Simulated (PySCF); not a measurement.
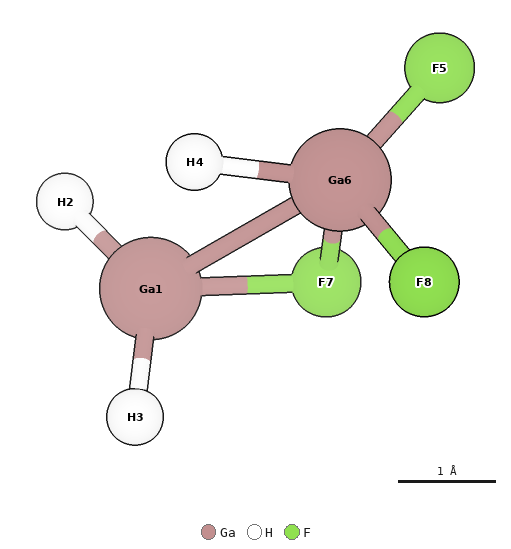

*The structure (ball-and-stick view, seen at a tilt; atoms are numbered from 1 in the order of the input). Sticks mark near contacts.*

Ga2H3F3: NMR shielding calculation

- system: Ga2H3F3
- method: GIAO PBE0/pcSseg-1 NMR shielding, non-relativistic, gas phase (PySCF 2.14.0)

The geometry comes from this level: GFN1-xTB, MD frame. Figures and captions count atoms from 1; the log counts them from 0 in places.

### Input file
```
{"job": {"kind": "nmr", "xc": "PBE0", "basis": "pcSseg-1", "pop": false}, "charge": 0, "multiplicity": 1, "parts": [{"atoms": "0-3", "charge": 0, "multiplicity": 1}, {"atoms": "4-7", "charge": 0, "multiplicity": 1}]}
Ga    -1.231195     0.960165    -0.307413
H     -0.881551     1.895560    -1.441561
H     -2.441743     0.737027     0.606811
H      0.241677     1.581467     1.232288
F      2.191750    -0.500993     0.520197
Ga     0.734484     0.086931     1.180154
F     -0.363115    -0.642169    -0.150176
F      0.253732    -0.835256     2.567801
```

The first line tells a small driver script what to run in PySCF; the rest is the geometry in Å.

Run as:
```bash
OMP_NUM_THREADS=1 python <driver script> task.json out
```

### Output
```
coarse grid: 38152 points
cycle   1  E = -4149.6454134533  dE = -6.962e-01  |g| = 1.663e+00  |ddm| = 2.918e+00
cycle   2  E = -4149.1168500364  dE =  5.286e-01  |g| = 2.533e+00  |ddm| = 2.248e+00
cycle   3  E = -4149.9200853893  dE = -8.032e-01  |g| = 2.948e-01  |ddm| = 1.595e+00
cycle   4  E = -4149.9312411129  dE = -1.116e-02  |g| = 1.008e-01  |ddm| = 1.979e-01
cycle   5  E = -4149.9321806018  dE = -9.395e-04  |g| = 1.536e-02  |ddm| = 4.862e-02
cycle   6  E = -4149.9322022122  dE = -2.161e-05  |g| = 6.063e-03  |ddm| = 9.277e-03
cycle   7  E = -4149.9322064671  dE = -4.255e-06  |g| = 1.392e-03  |ddm| = 3.611e-03
final grid: 77512 points
cycle   8  E = -4149.9321804846  dE =  1.867e-07  |g| = 2.058e-03  |ddm| = 1.801e-03
cycle   9  E = -4149.9321796007  dE =  8.839e-07  |g| = 3.227e-03  |ddm| = 2.514e-03
cycle  10  E = -4149.9321810509  dE = -1.450e-06  |g| = 1.611e-04  |ddm| = 1.581e-03
cycle  11  E = -4149.9321810533  dE = -2.397e-09  |g| = 1.973e-05  |ddm| = 7.424e-05
cycle  12  E = -4149.9321810533  dE = -4.547e-11  |g| = 3.467e-06  |ddm| = 1.737e-05
```

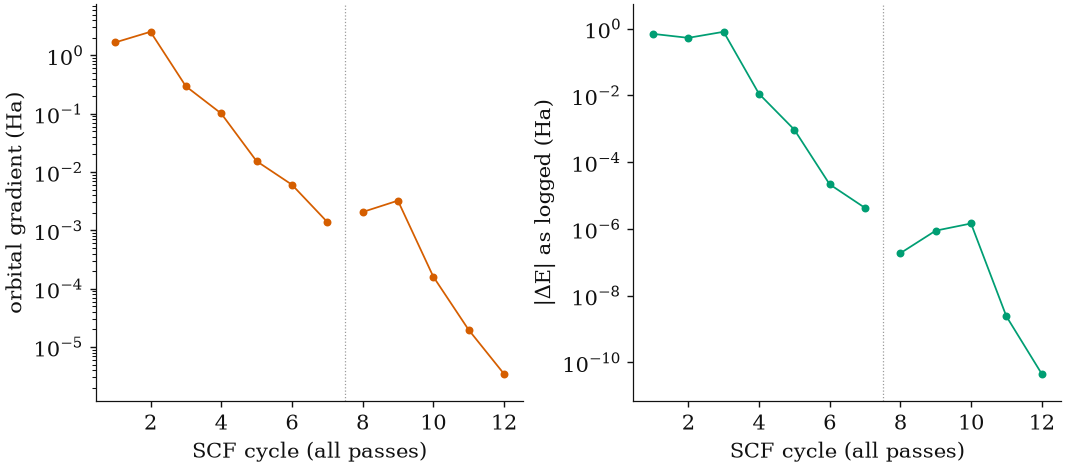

*Convergence of the self-consistent field: orbital gradient and size of the energy change against the SCF cycle. The dotted line marks the change from a coarse to the final integration grid.*

The first 7 cycles use a coarse grid, the final grid takes over at cycle 8, and the field converges after 12 cycles in all.

```
converged SCF energy = -4149.9321810533

GIAO shielding tensors (ppm)
atom      isotropic    diamagn.    paramagn.     s11        s22        s33       span
  0 Ga    1438.660    2637.981   -1199.320   1155.854   1261.446   1898.680    742.826
  1 H       26.361      27.749      -1.388     19.917     20.658     38.508     18.592
  2 H       26.239      27.616      -1.377     19.638     21.526     37.552     17.914
  3 H       26.103      27.241      -1.138     17.508     24.512     36.289     18.781
  4 F      387.407     477.098     -89.691    342.500    381.654    438.065     95.565
  5 Ga    1572.199    2641.477   -1069.278   1362.749   1651.000   1702.847    340.099
  6 F      374.219     479.774    -105.555    312.280    349.711    460.667    148.387
  7 F      366.260     476.128    -109.869    302.656    365.077    431.046    128.389
```

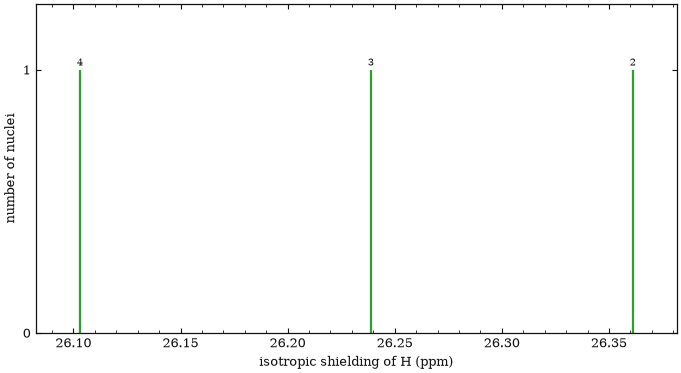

*Isotropic shieldings of the hydrogen nuclei in this fixed geometry, labelled by atom number; shielding grows to the right, so chemical shift grows to the left.*

The least shielded is H4 (26.1 ppm), the most shielded H2 (26.4 ppm).

### Results in brief

```tsv
quantity	value
outcome	converged
total energy	−4149.932181 hartree
HOMO	−10.07 eV
LUMO	−2.10 eV
dipole moment	5.41 D
isotropic shielding, Ga	1438.7 to 1572.2 ppm
isotropic shielding, H	26.1 to 26.4 ppm
isotropic shielding, F	366.3 to 387.4 ppm
hardware	1 CPU thread, shared host
wall time	20 s
peak memory	0.82 GiB
```

### Remarks

Spin–orbit coupling is left out, which matters for the heavy atoms.

Hardware used: one thread of Arm Neoverse N1. The machine was shared with other jobs.
